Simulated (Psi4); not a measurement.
Property calculation of SiSbH5

SiSbH5 (SbH2(SiH3)), computed with HF/def2-SVP, RHF, core potentials def2 (Psi4 1.11).

The geometry comes from this level: GFN2-xTB.

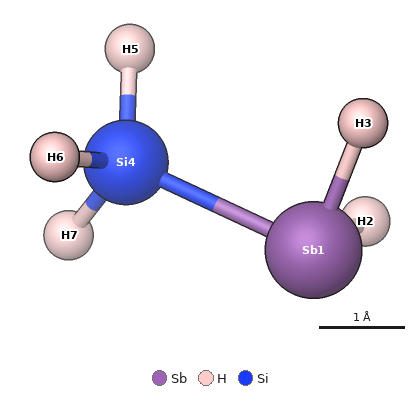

Figure 1. The structure as given in the input (ball-and-stick view, seen at a tilt; atoms are numbered from 1 in the order of the input). Sticks mark near contacts.

Summary

```tsv
quantity	value
outcome	converged
total energy	−530.984876 hartree
basis functions	69
HOMO	−9.46 eV
LUMO	2.82 eV
dipole moment	0.11 D
hardware	1 thread of Intel Xeon (Sapphire Rapids), 16 GiB of memory available, shared host
wall time	2.4 s
peak memory	0.23 GiB
```

Input file (calc.py)
```python
import psi4

psi4.set_memory('1600 MB')
psi4.set_num_threads(1)
psi4.core.set_output_file('h5sbsi.out', False)

molecule = psi4.geometry("""
0 1
Sb     1.12977276     2.07563738     2.18393758
H      3.72527380     1.97997944     0.31830547
H     -0.11410166     4.24543981     0.19212846
Si    -0.85360819    -1.48237676    -0.33312092
H     -0.93552782    -1.15630452    -3.07328049
H     -3.45615790    -1.82900922     0.53105084
H      0.50434901    -3.83334724     0.18097907
units au
symmetry c1
""")

psi4.set_options({
    'basis': 'def2-SVP',
    'puream': True,
    'scf_type': 'pk',
})

e, wfn = psi4.energy('hf', return_wfn=True)
psi4.oeprop(wfn, 'DIPOLE', 'QUADRUPOLE', 'MULLIKEN_CHARGES', 'LOWDIN_CHARGES', title='HF')
print('E =', round(e, 9))
for k, v in sorted(psi4.core.scalar_variables().items()):
    print(f'{k:45s} {v:18.10f}')
```

Command:
```bash
python calc.py
```

The program's output
```
=> Loading Basis Set <=

    Name: DEF2-SVP
    Role: ORBITAL
    Keyword: BASIS

    !!!  WARNING: ECP capability is in beta. Please check occupations closely.  !!!

         ---------------------------------------------------------
                                   SCF
                              RHF Reference
                        1 Threads,   1525 MiB Core
         ---------------------------------------------------------

  ==> Geometry <==

    Molecular point group: c1
    Full point group: C1

    Geometry (in Bohr), charge = 0, multiplicity = 1:

       Center              X                  Y                   Z               Mass
    ------------   -----------------  -----------------  -----------------  -----------------
         SB           0.399300607216     0.718553005187     0.541125705921   120.903812000000
         H            2.994801647216     0.622895065187    -1.324506404079     1.007825032230
         H           -0.844573812784     2.888355435187    -1.450683414079     1.007825032230
         SI          -1.584080342784    -2.839461134813    -1.975932794079    27.976926534650
         H           -1.665999972784    -2.513388894813    -4.716092364079     1.007825032230
         H           -4.186630052784    -3.186093594813    -1.111761034079     1.007825032230
         H           -0.226123142784    -5.190431614813    -1.461832804079     1.007825032230

  Running in c1 symmetry.

  Rotational constants: A =      1.49163  B =      0.09800  C =      0.09795 [cm^-1]
  Rotational constants: A =  44717.98896  B =   2937.96693  C =   2936.39209 [MHz]
  Nuclear repulsion =  114.304991696554737

  Charge       = 0
  Multiplicity = 1
  Electrons    = 42
  Nalpha       = 21
  Nbeta        = 21

  ==> Algorithm <==

  SCF Algorithm Type is PK.
  DIIS enabled.
  MOM disabled.
  Fractional occupation disabled.
  Guess Type is SAD.
  Energy threshold   = 1.00e-06
  Density threshold  = 1.00e-06
  Integral threshold = 1.00e-12

  ==> Primary Basis <==

  Basis Set: DEF2-SVP
    Blend: DEF2-SVP
    Number of shells: 33
    Number of basis functions: 69
    Number of Cartesian functions: 72
    Spherical Harmonics?: true
    Max angular momentum: 2

  Core potential: DEF2-SVP
    Number of shells: 4
    Number of ECP primitives: 18
    Number of ECP core electrons: 28
    Max angular momentum: 3

  ==> Integral Setup <==

  Using in-core PK algorithm.
   Calculation information:
      Number of atoms:                   7
      Number of AO shells:              33
      Number of primitives:             66
      Number of atomic orbitals:        72
      Number of basis functions:        69

      Integral cutoff                 1.00e-12
      Number of threads:                 1

  Performing in-core PK
  Using 5834640 doubles for integral storage.
  We computed 153169 shell quartets total.
  Whereas there are 157641 unique shell quartets.

  ==> DiskJK: Disk-Based J/K Matrices <==

    J tasked:                  Yes
    K tasked:                  Yes
    wK tasked:                  No
    Memory [MiB]:             1144
    Schwarz Cutoff:          1E-12

  Minimum eigenvalue in the overlap matrix is 5.8457860270E-03.
  Reciprocal condition number of the overlap matrix is 1.3143662505E-03.
    Using symmetric orthogonalization.

  ==> Pre-Iterations <==

  SCF Guess: Superposition of Atomic Densities via on-the-fly atomic UHF (no occupation information).

   -------------------------
    Irrep   Nso     Nmo
   -------------------------
     A         69      69
   -------------------------
    Total      69      69
   -------------------------

  ==> Iterations <==

                        Total Energy        Delta E     RMS |[F,P]|

   @RHF iter SAD:  -528.59933818091645   -5.28599e+02   0.00000e+00
   @RHF iter   1:  -530.93666250046329   -2.33732e+00   3.34614e-03 DIIS/ADIIS
   @RHF iter   2:  -530.97945130303458   -4.27888e-02   1.12447e-03 DIIS/ADIIS
   @RHF iter   3:  -530.98390944979349   -4.45815e-03   3.08468e-04 DIIS/ADIIS
   @RHF iter   4:  -530.98485043364781   -9.40984e-04   4.84282e-05 DIIS
   @RHF iter   5:  -530.98487507088271   -2.46372e-05   1.18295e-05 DIIS
   @RHF iter   6:  -530.98487629211593   -1.22123e-06   3.01014e-06 DIIS
   @RHF iter   7:  -530.98487638669440   -9.45785e-08   6.82964e-07 DIIS
  Energy and wave function converged.

  ==> Post-Iterations <==

    Orbital Energies [Eh]
    ---------------------

    Doubly Occupied:

       1A    -68.755221     2A     -6.518389     3A     -6.130329
       4A     -4.588928     5A     -4.588039     6A     -4.583561
       7A     -4.240269     8A     -4.240001     9A     -4.239872
      10A     -1.620508    11A     -1.619276    12A     -1.615071
      13A     -1.613680    14A     -1.610625    15A     -0.778937
      16A     -0.688474    17A     -0.498340    18A     -0.494616
      19A     -0.455015    20A     -0.410839    21A     -0.347731

    Virtual:

      22A      0.103682    23A      0.106773    24A      0.157410
      25A      0.173163    26A      0.178645    27A      0.236921
      28A      0.336874    29A      0.398391    30A      0.409839
      31A      0.427715    32A      0.447020    33A      0.450293
      34A      0.489938    35A      0.502993    36A      0.522782
      37A      0.532622    38A      0.585131    39A      0.594519
      40A      0.685694    41A      0.711099    42A      0.716294
      43A      0.756762    44A      0.761988    45A      0.796952
      46A      0.900842    47A      0.972446    48A      1.130765
      49A      1.183894    50A      1.192568    51A      1.632704
      52A      1.666419    53A      1.725415    54A      1.755889
      55A      1.766160    56A      1.843699    57A      1.884487
      58A      1.950531    59A      2.013492    60A      2.015268
      61A      2.145189    62A      2.186983    63A      2.301009
      64A      2.503043    65A      2.505836    66A     18.915005
      67A     19.017736    68A     19.025001    69A     55.170849

    Final Occupation by Irrep:
              A
    DOCC [    21 ]
    NA   [    21 ]
    NB   [    21 ]

  @RHF Final Energy:  -530.98487638669440

   => Energetics <=

    Nuclear Repulsion Energy =            114.3049916965547368
    One-Electron Energy =               -1051.3044049584073036
    Two-Electron Energy =                 406.0145368751581714
    Total Energy =                       -530.9848763866943955

Computation Completed

Properties will be evaluated at   0.000000,   0.000000,   0.000000 [a0]

Properties computed using the SCF density matrix

 Multipole Moments:

 ------------------------------------------------------------------------------------
     Multipole            Electronic (a.u.)      Nuclear  (a.u.)        Total (a.u.)
 ------------------------------------------------------------------------------------

 L = 1.  Multiply by 2.5417464519 to convert [e a0] to [Debye]
 Dipole X            :         16.9208172          -16.9217362           -0.0009190
 Dipole Y            :         30.6136247          -30.6044004            0.0092243
 Dipole Z            :         25.3238415          -25.2820439            0.0417976
 Magnitude           :                                                    0.0428132

 ------------------------------------------------------------------------------------

	total time  =          1 seconds =       0.02 minutes

Properties will be evaluated at   0.000000,   0.000000,   0.000000 [a0]

Properties computed using the HF density matrix

 Multipole Moments:

 ------------------------------------------------------------------------------------
     Multipole            Electronic (a.u.)      Nuclear  (a.u.)        Total (a.u.)
 ------------------------------------------------------------------------------------

 L = 1.  Multiply by 2.5417464519 to convert [e a0] to [Debye]
 Dipole X            :         16.9208172          -16.9217362           -0.0009190
 Dipole Y            :         30.6136247          -30.6044004            0.0092243
 Dipole Z            :         25.3238415          -25.2820439            0.0417976
 Magnitude           :                                                    0.0428132

 L = 2.  Multiply by 1.3450342976 to convert [e a0^2] to [Debye ang]
 Quadrupole XX       :       -101.3187031           68.8341905          -32.4845126
 Quadrupole XY       :        -88.2313498           87.6962085           -0.5351413
 Quadrupole XZ       :        -59.0286262           58.8908315           -0.1377947
 Quadrupole YY       :       -209.9403094          176.8903691          -33.0499403
 Quadrupole YZ       :       -105.7934353          105.4591880           -0.3342472
 Quadrupole ZZ       :       -124.7246021           90.8684319          -33.8561702
 Traceless XX        :         44.0091684          -43.3634733            0.6456951
 Traceless YY        :        -64.6124379           64.6927052            0.0802674
 Traceless ZZ        :         20.6032695          -21.3292319           -0.7259625

 ------------------------------------------------------------------------------------
  Mulliken Charges: (a.u.)
   Center  Symbol    Alpha    Beta     Spin     Total
       1    SB    11.44148 11.44148  0.00000  0.11703
       2     H     0.54704  0.54704  0.00000 -0.09408
       3     H     0.54627  0.54627  0.00000 -0.09254
       4    SI     6.77115  6.77115  0.00000  0.45771
       5     H     0.56156  0.56156  0.00000 -0.12312
       6     H     0.56666  0.56666  0.00000 -0.13332
       7     H     0.56584  0.56584  0.00000 -0.13168

   Total alpha = 21.00000, Total beta = 21.00000, Total charge = -0.00000

  Lowdin Charges: (a.u.)
   Center  Symbol    Alpha    Beta     Spin     Total
       1    SB    11.40791 11.40791  0.00000  0.18417
       2     H     0.54926  0.54926  0.00000 -0.09852
       3     H     0.54886  0.54886  0.00000 -0.09771
       4    SI     6.82161  6.82161  0.00000  0.35677
       5     H     0.55605  0.55605  0.00000 -0.11210
       6     H     0.55858  0.55858  0.00000 -0.11716
       7     H     0.55772  0.55772  0.00000 -0.11543

  Total alpha = 21.00000, Total beta = 21.00000, Total charge = -0.00000
```

Standard output
```
E = -530.984876387
CURRENT ENERGY                                   -530.9848763867
CURRENT REFERENCE ENERGY                         -530.9848763867
DD SOLVATION ENERGY                                 0.0000000000
HF KINETIC ENERGY                                 384.0694482971
HF POTENTIAL ENERGY                              -915.0543246838
HF TOTAL ENERGY                                  -530.9848763867
HF VIRIAL RATIO                                     2.3825230795
NUCLEAR REPULSION ENERGY                          114.3049916966
ONE-ELECTRON ENERGY                             -1051.3044049584
PCM POLARIZATION ENERGY                             0.0000000000
PE ENERGY                                           0.0000000000
SCF ITERATION ENERGY                             -530.9848763867
SCF ITERATIONS                                      7.0000000000
SCF TOTAL ENERGY                                 -530.9848763867
TWO-ELECTRON ENERGY                               406.0145368752
```

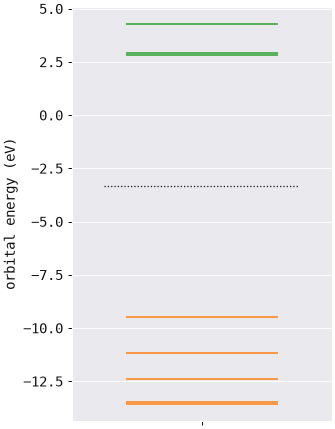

Figure 2. Orbital energies near the frontier; the dotted line parts filled from empty levels, and levels within 0.02 eV of each other stand side by side. Highest filled −9.46 eV, lowest empty 2.82 eV, 12.28 eV apart.
